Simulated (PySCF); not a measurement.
# C₆H₁₄AlB: what the fields show

Input

```
{"job": {"kind": "nmr", "xc": "PBE0", "basis": "pcSseg-1"}, "charge": 0, "multiplicity": 1}
C     -2.059078     0.375746     1.671248
B     -1.297456     0.077925     0.319532
C     -2.096171    -0.506343    -0.912280
C      0.259874     0.309859     0.227323
C      0.858919     0.580405    -1.169964
C      2.386226     0.798483    -1.076759
Al     2.731720    -0.639879     0.262482
C      0.852334    -1.021380     0.809752
H     -2.592474    -0.503769     2.030257
H     -1.421262     0.729418     2.478865
H     -2.823743     1.134763     1.505240
H     -3.099359    -0.845804    -0.664615
H     -1.575025    -1.333181    -1.391763
H     -2.197335     0.263207    -1.678207
H      0.601742     1.125196     0.880643
H      0.360441     1.446808    -1.613440
H      0.654328    -0.280731    -1.811570
H      2.579974     1.822132    -0.729171
H      2.840393     0.735616    -2.070951
H      4.058327    -1.270947     0.733415
H      0.364046    -1.876896     0.326602
H      0.603169    -1.101243     1.872514
```

Launched as:

```sh
OMP_NUM_THREADS=1 python probes_run.py task.json out
```

Geometry: GFN2-xTB.

Level of theory: PBE0/pcSseg-1, SCF density, gas phase, non-relativistic in PySCF.

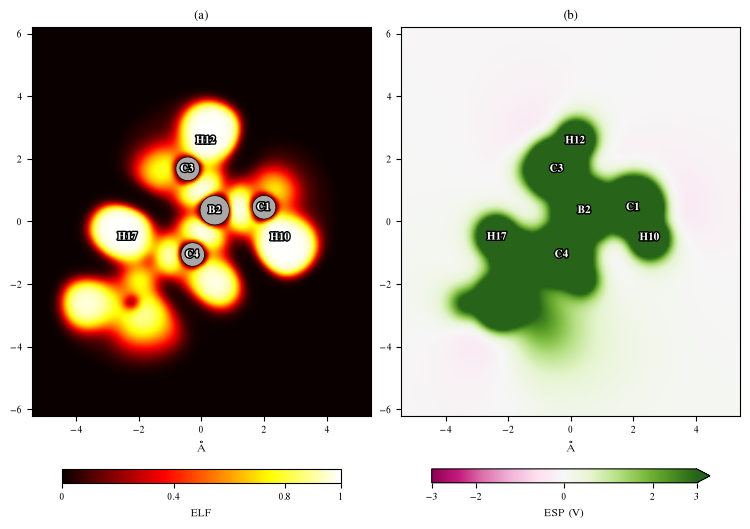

Figure 1. (a) electron localisation function; (b) molecular electrostatic potential on the plane of atoms C1, B2 and C3. Grey discs cover the atomic cores in the ELF map.

Describe what can be read from this map.

Answer. Atoms in the plane: C, B and H. C–B (1.58 Å): the ELF peaks at about 1 between the atoms, as expected for a shared electron pair. C–H (1.09 Å): the ELF climbs to about 1 towards the hydrogen, as it does in any bond to H (an ordinary covalent bond to hydrogen). In this plane, outside the dense part of the molecule, the potential is most negative (−0.3 V) near C1.

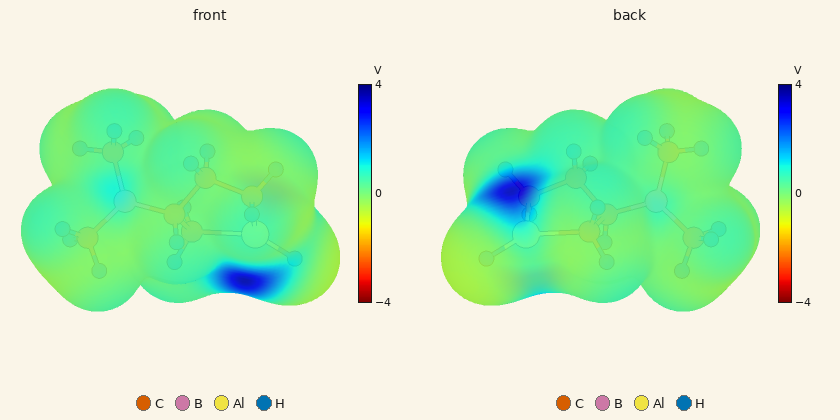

Figure 2. The molecular electrostatic potential painted on the density surface at 0.002 e/bohr³, seen from the front and from behind; the colour scale runs from red (negative) to blue (positive).

Which sites attract a positive test charge, and which a negative one?

Answer. A positive charge is drawn to the negative regions and a negative charge to the positive ones. The most negative region (about −0.5 V) lies over H20, the most positive (about +3.3 V) over Al7.

Run time: the PBE0/pcSseg-1 NMR shielding run behind this (22 atoms in its input) took 83 s of wall time on one thread of Arm Neoverse N1, with a peak memory of 1 GiB. The host was shared, so the time is rough.
